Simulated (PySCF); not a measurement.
## NMR shielding calculation, with input and output: C3H9FOSi

The run: NMR shielding calculation of C3H9FOSi. Method and program: GIAO wB97X-D/pcSseg-1 NMR shielding, non-relativistic, IEF-PCM benzene (PySCF 2.14.0).

The geometry comes from this level: GFN2-xTB. Figures and captions count atoms from 1; the log counts them from 0 in places.

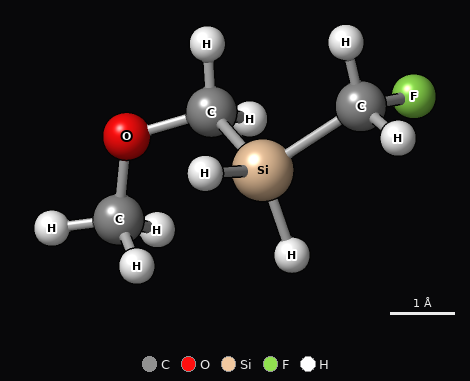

*The input geometry (ball-and-stick view, seen at a tilt).*

Bond lengths as drawn: C–F 1.38 Å, C–H 1.09 to 1.10 Å, C–O 1.40 to 1.42 Å, C–Si 1.92 Å and H–Si 1.46 to 1.47 Å.

Input:
```
{"job": {"xc": "wB97X-D", "basis": "pcSseg-1", "solvent": "benzene", "kind": "nmr", "pop": false}, "charge": 0, "multiplicity": 1}
C     -2.488255    -0.068006     0.025096
O     -1.670211     0.503419     1.006423
C     -0.364308     0.821892     0.552953
Si     0.712673    -0.707488     0.133704
C      2.533702    -0.107497     0.062309
F      2.650121     0.927204    -0.847374
H     -2.122600    -1.055791    -0.281117
H     -2.553111     0.573162    -0.863053
H     -3.477132    -0.171042     0.468414
H      0.080813     1.384739     1.377813
H     -0.428726     1.506608    -0.306266
H      0.613473    -1.725568     1.181249
H      0.391761    -1.264964    -1.185983
H      2.901308     0.281190     1.015015
H      3.216079    -0.889869    -0.275229
```

The first line tells a small driver script what to run in PySCF; the rest is the geometry in Å.

Run as:
```bash
OMP_NUM_THREADS=1 python <driver script> task.json out
```

Output:
```
coarse grid: 12640 points
cycle   1  E = -583.9765726113  dE =  4.964e-01  |g| = 7.137e-01  |ddm| = 3.165e+00
cycle   2  E = -583.9632771357  dE =  1.330e-02  |g| = 8.224e-01  |ddm| = 8.645e-01
cycle   3  E = -584.0673978476  dE = -1.041e-01  |g| = 3.984e-02  |ddm| = 4.514e-01
cycle   4  E = -584.0677538644  dE = -3.560e-04  |g| = 1.341e-02  |ddm| = 4.658e-02
cycle   5  E = -584.0677852418  dE = -3.138e-05  |g| = 7.577e-03  |ddm| = 1.791e-02
cycle   6  E = -584.0677942927  dE = -9.051e-06  |g| = 1.178e-03  |ddm| = 5.806e-03
final grid: 116712 points
cycle   7  E = -584.1244115681  dE = -1.444e-04  |g| = 6.143e-03  |ddm| = 3.218e-02
cycle   8  E = -584.1244128125  dE = -1.244e-06  |g| = 6.333e-03  |ddm| = 7.195e-03
cycle   9  E = -584.1244183913  dE = -5.579e-06  |g| = 5.473e-04  |ddm| = 3.082e-03
cycle  10  E = -584.1244184816  dE = -9.032e-08  |g| = 1.951e-04  |ddm| = 9.950e-04
cycle  11  E = -584.1244184913  dE = -9.641e-09  |g| = 6.927e-05  |ddm| = 2.992e-04
cycle  12  E = -584.1244184926  dE = -1.367e-09  |g| = 2.628e-05  |ddm| = 1.014e-04
cycle  13  E = -584.1244184928  dE = -2.092e-10  |g| = 8.600e-06  |ddm| = 5.068e-05
```

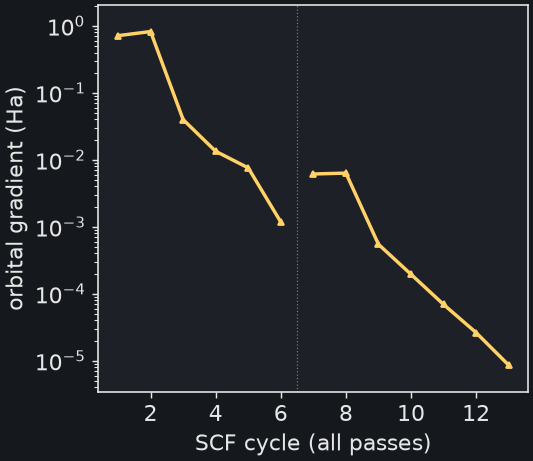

*Convergence of the self-consistent field: orbital gradient against the SCF cycle. The dotted line marks the change from a coarse to the final integration grid.*

The first 6 cycles use a coarse grid, the final grid takes over at cycle 7, and the field converges after 13 cycles in all.

```
converged SCF energy = -584.1244184928

GIAO shielding tensors (ppm)
atom      isotropic    diamagn.    paramagn.     s11        s22        s33       span
  0 C      124.870     245.830    -120.960     93.313    101.124    180.173     86.861
  1 O      343.705     394.970     -51.265    313.116    335.860    382.139     69.023
  2 C      123.958     251.379    -127.421     86.291     97.806    187.777    101.486
  3 Si     401.067     880.456    -479.389    378.621    398.879    425.700     47.079
  4 C      109.246     247.753    -138.507     58.345     84.405    184.988    126.643
  5 F      479.798     474.805       4.993    423.192    488.668    527.535    104.343
  6 H       28.420      30.603      -2.184     24.553     27.206     33.500      8.946
  7 H       28.627      29.708      -1.081     25.461     26.281     34.140      8.678
  8 H       27.927      28.017      -0.090     23.963     25.565     34.254     10.291
  9 H       27.548      31.153      -3.605     22.687     27.475     32.481      9.794
 10 H       28.063      31.981      -3.917     23.137     28.720     32.333      9.196
 11 H       27.798      29.835      -2.037     24.794     26.044     32.556      7.762
 12 H       27.232      30.135      -2.903     23.543     26.610     31.542      7.999
 13 H       26.805      29.045      -2.239     22.608     26.692     31.116      8.509
 14 H       26.755      28.046      -1.290     22.575     26.559     31.133      8.558
```

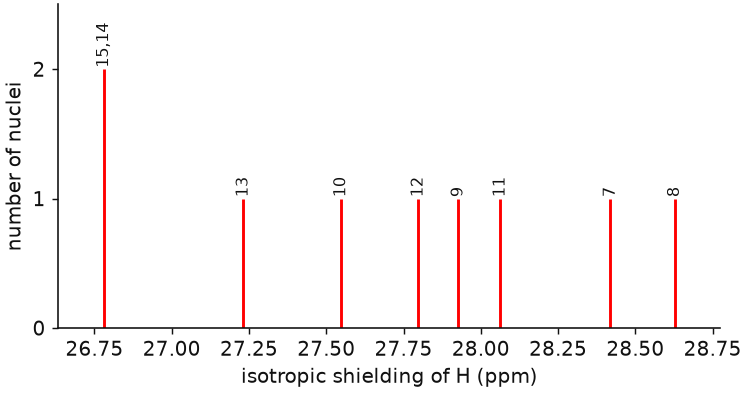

*Isotropic shieldings of the hydrogen nuclei in this fixed geometry, labelled by atom number; shielding grows to the right, so chemical shift grows to the left.*

The least shielded is H15 (26.8 ppm), the most shielded H8 (28.6 ppm).

Key numbers:

```tsv
quantity	value
outcome	converged
total energy	−584.124418 hartree
HOMO	−8.92 eV
LUMO	2.53 eV
dipole moment	1.37 D
isotropic shielding, C	109.2 to 124.9 ppm
isotropic shielding, O	343.7 ppm
isotropic shielding, Si	401.1 ppm
isotropic shielding, F	479.8 ppm
isotropic shielding, H	26.8 to 28.6 ppm
hardware	1 CPU thread, shared host
wall time	19 s
peak memory	0.88 GiB
```

Hardware: one thread of Intel Xeon at 2.8 GHz. The machine was shared with other jobs.
